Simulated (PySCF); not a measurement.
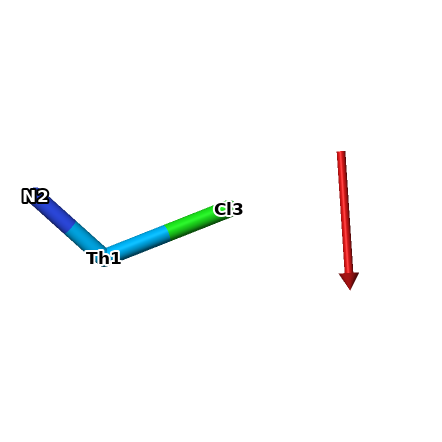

The arrow beside the molecule shows the direction of the dipole moment, from the negative to the positive end (its length means nothing). Charge 0, singlet. The computed structure is the end point of a PBE0/RSC97/def2-SVP with core potentials optimisation. Level of theory: RKS-based PBE0, Th Stuttgart RSC 1997 with ECP60, N def2-SVP, Cl def2-SVP; scalar-relativistic core potentials; density fitting (PySCF 2.14.0).

**How large is the dipole moment?**

7.28 D; it points from the side of N2 to the side of Th1 (the outermost atoms at the two ends).

The search tried a few shapes and spins; others may lie lower.

Timing: the PySCF run behind this (3 atoms in its input) took 42 s of wall time on 4 threads (processor not recorded).
